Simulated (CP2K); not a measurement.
**UB3LYP/6-31G(d) (spherical functions) run of GeH2Cl (SMILES [Cl][GeH2])**

Aim: the vertical ionisation energy of GeH2Cl at UB3LYP/6-31G* (spherical functions), from 2 runs. 

The results are computed with CP2K 2026.2.

7 further runs of the same task are left out: 5 that didn't finish, 2 set aside as unsound or not needed. Runs told in other sessions of the task aren't counted.

## (1) The molecule

The species is GeH2Cl (4 atoms), meant as a doublet with charge 0. SMILES: `[Cl][GeH2]`. The coordinates come from a PBE0-D4/def2-TZVP relaxation.

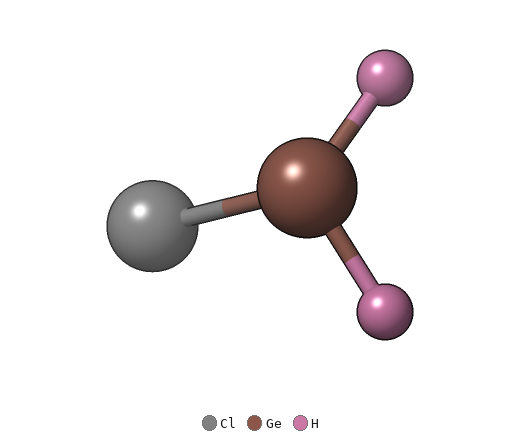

Viewed from a chosen angle; chlorine grey, germanium brown, hydrogen pink.

## (2) The energy at UB3LYP/6-31G(d) (spherical functions)

The input, mol.inp:

```
&GLOBAL
    PROJECT_NAME mol
    RUN_TYPE ENERGY
    PRINT_LEVEL MEDIUM
&END GLOBAL

&FORCE_EVAL
    METHOD QS
    &DFT
        BASIS_SET_FILE_NAME ./6_31gs.basis
        POTENTIAL_FILE_NAME POTENTIAL
        CHARGE 0
        MULTIPLICITY 2
        UKS T
        &QS
            METHOD GAPW
            EPS_DEFAULT 1.0E-10
        &END QS
        &MGRID
            CUTOFF 280
            REL_CUTOFF 50
            NGRIDS 4
        &END MGRID
        &POISSON
            PERIODIC NONE
            POISSON_SOLVER MULTIPOLE
        &END POISSON
        &SCF
            SCF_GUESS ATOMIC
            EPS_SCF 1.0E-07
            MAX_SCF 100
            ADDED_MOS 3
            &DIAGONALIZATION
                ALGORITHM STANDARD
            &END DIAGONALIZATION
            &MIXING
                METHOD DIRECT_P_MIXING
                ALPHA 0.4
            &END MIXING
        &END SCF
        &XC
            &XC_FUNCTIONAL
                &HYB_GGA_XC_B3LYP
                &END HYB_GGA_XC_B3LYP
            &END XC_FUNCTIONAL
            &HF
                FRACTION 0.2
                &SCREENING
                    EPS_SCHWARZ 1.0E-10
                    SCREEN_ON_INITIAL_P F
                &END SCREENING
                &INTERACTION_POTENTIAL
                    POTENTIAL_TYPE COULOMB
                &END INTERACTION_POTENTIAL
                &MEMORY
                    MAX_MEMORY 1050
                &END MEMORY
            &END HF
        &END XC
        &PRINT
            &MOMENTS
                PERIODIC F
                REFERENCE COM
                MAX_MOMENT 1
            &END MOMENTS
            &MO ON
                ENERGIES T
                OCCUPATION_NUMBERS T
                NDIGITS 6
                &EACH
                    QS_SCF 0
                &END EACH
                ADD_LAST NUMERIC
            &END MO
            &LOWDIN ON
            &END LOWDIN
            &HIRSHFELD OFF
            &END HIRSHFELD
        &END PRINT
    &END DFT
    &SUBSYS
        &CELL
            ABC [angstrom] 9.9 7.8 9.5
            PERIODIC NONE
        &END CELL
        &COORD
            Cl    -1.562900     0.305200     0.993500
            Ge     0.106700    -0.451100    -0.141600
            H      0.072700     0.259600    -1.514200
            H      1.383400    -0.113700     0.662300
        &END COORD
        &TOPOLOGY
            &CENTER_COORDINATES
            &END CENTER_COORDINATES
        &END TOPOLOGY
        &KIND Cl
            BASIS_SET 6-31Gs
            POTENTIAL ALL
            LEBEDEV_GRID 194
            RADIAL_GRID 100
        &END KIND
        &KIND Ge
            BASIS_SET 6-31Gs
            POTENTIAL ALL
            LEBEDEV_GRID 194
            RADIAL_GRID 100
        &END KIND
        &KIND H
            BASIS_SET 6-31Gs
            POTENTIAL ALL
            LEBEDEV_GRID 194
            RADIAL_GRID 100
        &END KIND
    &END SUBSYS
&END FORCE_EVAL
```

The run is started by

```sh
$ OMP_NUM_THREADS=1 cp2k.psmp -i mol.inp > mol.out 2>&1
```

What it wrote:

```text
CP2K| version string:                                       CP2K version 2026.2
[...]
 GLOBAL| Method name                                                        CP2K
[...]
 GLOBAL| Run type                                                         ENERGY
[...]
 DFT| Spin unrestricted (spin-polarized) Kohn-Sham calculation               UKS
 DFT| Multiplicity                                                             2
[...]
 DFT| Charge                                                                   0
[...]
 FUNCTIONAL| HYB_GGA_XC_B3LYP:
[...]
 QS| Method:                                                                GAPW
[...]
 QS| Density cutoff [a.u.]:                                                140.0
[...]
 QS| Relative density cutoff [a.u.]:                                        25.0
[...]
                             - Atoms:                                          4
[...]
                             - Spherical basis functions:                     54
[...]
 Number of electrons:                                                         26
[...]
     1 P_Mix/Diag. 0.40E+00    6.9     0.30367666     -2538.3052239995 -2.54E+03
[...]
    17 DIIS/Diag.  0.80E-07    2.6     0.00000004     -2538.1509648221 -9.09E-13
  *** SCF run converged in    17 steps ***
[...]
  Overlap energy of the core charge distribution:               0.00000880610773
  Self energy of the core charge distribution:               -736.59868315972813
  Core Hamiltonian energy:                                  -1968.30535615615941
  Hartree energy:                                             169.99623060243897
  Exchange-correlation energy:                                -14.75049630920372
  Hartree-Fock Exchange energy:                               -21.12410055269881
[...]
  Ideal and single determinant S**2 :                    0.750000       0.751242
[...]
                     Mulliken Population Analysis
 #  Atom  Element  Kind  Atomic population (alpha,beta) Net charge  Spin moment
       1     Cl       1         8.631878     8.541173    -0.173050     0.090705
       2     Ge       2        16.355380    15.586753     0.057867     0.768627
       3     H        3         0.506026     0.435813     0.058161     0.070212
       4     H        3         0.506717     0.436261     0.057022     0.070456
 # Total charge and spin       26.000000    25.000000    -0.000000     1.000000
[...]
  Dipole moment [Debye]
    X=  0.1570270E+01 Y= -0.5088590E+00 Z= -0.1048112E+01  Total=      1.9553067
 ENERGY| Total FORCE_EVAL ( QS ) energy [hartree]          -2538.150964822138121
[...]
```

It took 52 s on 1 thread of Intel Xeon 6975P-C (Granite Rapids), shared host; peak memory 0.59 GiB.

## (3) The singlet cation

The input, calc.inp:

```
&GLOBAL
  PROJECT calc
  RUN_TYPE ENERGY
  PRINT_LEVEL MEDIUM
&END GLOBAL
&FORCE_EVAL
  METHOD QUICKSTEP
  &DFT
    BASIS_SET_FILE_NAME ./6_31gs.basis
    POTENTIAL_FILE_NAME POTENTIAL
    CHARGE 1
    &QS
      METHOD GAPW
      EPS_DEFAULT 1.0E-10
    &END QS
    &MGRID
      CUTOFF 280
      REL_CUTOFF 50
      NGRIDS 4
    &END MGRID
    &POISSON
      PERIODIC NONE
      POISSON_SOLVER MULTIPOLE
    &END POISSON
    &SCF
      SCF_GUESS ATOMIC
      EPS_SCF 1.0E-07
      MAX_SCF 80
      ADDED_MOS 3
      &DIAGONALIZATION
        ALGORITHM STANDARD
      &END DIAGONALIZATION
      &MIXING
        METHOD DIRECT_P_MIXING
        ALPHA 0.4
      &END MIXING
    &END SCF
    &XC
      &XC_FUNCTIONAL
        &HYB_GGA_XC_B3LYP
        &END HYB_GGA_XC_B3LYP
      &END XC_FUNCTIONAL
      &HF
        FRACTION 0.2
        &SCREENING
          EPS_SCHWARZ 1.0E-10
        &END SCREENING
        &MEMORY
          MAX_MEMORY 1050
        &END MEMORY
      &END HF
    &END XC
    &PRINT
      &MOMENTS
        PERIODIC F
        REFERENCE COM
        MAX_MOMENT 1
      &END MOMENTS
      &MO ON
        ENERGIES T
        OCCUPATION_NUMBERS T
        NDIGITS 6
        &EACH
          QS_SCF 0
        &END EACH
        ADD_LAST NUMERIC
      &END MO
      &LOWDIN ON
      &END LOWDIN
      &HIRSHFELD OFF
      &END HIRSHFELD
    &END PRINT
  &END DFT
  &SUBSYS
    &CELL
      ABC 9.9 7.8 9.5
      PERIODIC NONE
    &END CELL
    &COORD
      SCALED T
      Cl   0.35119697   0.54848077   0.63198421
      Ge   0.51984343   0.45151923   0.51250000
      H    0.51640909   0.54263462   0.36801579
      H    0.64880303   0.49477564   0.59712105
    &END COORD
    &KIND Cl
      BASIS_SET 6-31Gs
      POTENTIAL ALL
      LEBEDEV_GRID 194
      RADIAL_GRID 100
    &END KIND
    &KIND Ge
      BASIS_SET 6-31Gs
      POTENTIAL ALL
      LEBEDEV_GRID 194
      RADIAL_GRID 100
    &END KIND
    &KIND H
      BASIS_SET 6-31Gs
      POTENTIAL ALL
      LEBEDEV_GRID 194
      RADIAL_GRID 100
    &END KIND
  &END SUBSYS
&END FORCE_EVAL
```

The run is started by

```sh
$ OMP_NUM_THREADS=1 cp2k.psmp -i calc.inp > calc.out 2>&1
```

What it wrote:

```text
CP2K| version string:                                       CP2K version 2026.2
[...]
 GLOBAL| Method name                                                        CP2K
[...]
 GLOBAL| Run type                                                         ENERGY
[...]
 DFT| Spin restricted Kohn-Sham (RKS) calculation                            RKS
 DFT| Multiplicity                                                             1
[...]
 DFT| Charge                                                                   1
[...]
 FUNCTIONAL| HYB_GGA_XC_B3LYP:
[...]
 QS| Method:                                                                GAPW
[...]
 QS| Density cutoff [a.u.]:                                                140.0
[...]
 QS| Relative density cutoff [a.u.]:                                        25.0
[...]
                             - Atoms:                                          4
[...]
                             - Spherical basis functions:                     54
[...]
 Number of electrons:                                                         50
[...]
     1 P_Mix/Diag. 0.40E+00    5.7     0.46008912     -2508.6494104344 -2.51E+03
[...]
    17 DIIS/Diag.  0.63E-07    1.2     0.00000004     -2537.8222443476 -6.82E-12
  *** SCF run converged in    17 steps ***
[...]
  Overlap energy of the core charge distribution:               0.00000880610530
  Self energy of the core charge distribution:               -736.59868315972813
  Core Hamiltonian energy:                                  -1968.64897200984524
  Hartree energy:                                             170.37652753340487
  Exchange-correlation energy:                                -14.49331006892570
  Hartree-Fock Exchange energy:                               -21.05904276575398
[...]
                     Mulliken Population Analysis
 #  Atom  Element  Kind  Atomic population                           Net charge
       1     Cl       1         16.864498                              0.135502
       2     Ge       2         31.535559                              0.464441
       3     H        3          0.800284                              0.199716
       4     H        3          0.799658                              0.200342
 # Total charge                             50.000000                  1.000000
[...]
  Dipole moment [Debye]
    X=  0.2397424E+01 Y= -0.1235382E+01 Z= -0.1664140E+01  Total=      3.1690968
 ENERGY| Total FORCE_EVAL ( QS ) energy [hartree]          -2537.822244347565629
[...]
```

It took 28 s on 1 thread of Intel Xeon 6975P-C (Granite Rapids), shared host; peak memory 0.5 GiB.

## (4) Results

At UB3LYP/6-31G* (spherical functions):

```
                                          quantity           value
                      doublet GeH2Cl: total energy  -2538.15096 Eh
                     doublet GeH2Cl: dipole moment          1.96 D
doublet GeH2Cl: HOMO energy (highest over α and β)        -6.28 eV
 doublet GeH2Cl: LUMO energy (lowest over α and β)        -3.62 eV
                              doublet GeH2Cl: ⟨S²⟩           0.751
                      singlet cation: total energy  -2537.82224 Eh
                       singlet cation: HOMO energy       -14.98 eV
                       singlet cation: LUMO energy       -11.56 eV
                     singlet cation: HOMO–LUMO gap         3.42 eV
vertical ionisation energy (to the singlet cation)        8.945 eV
```

What this shows: The vertical ionisation energy comes to 8.94 eV (206 kcal/mol).
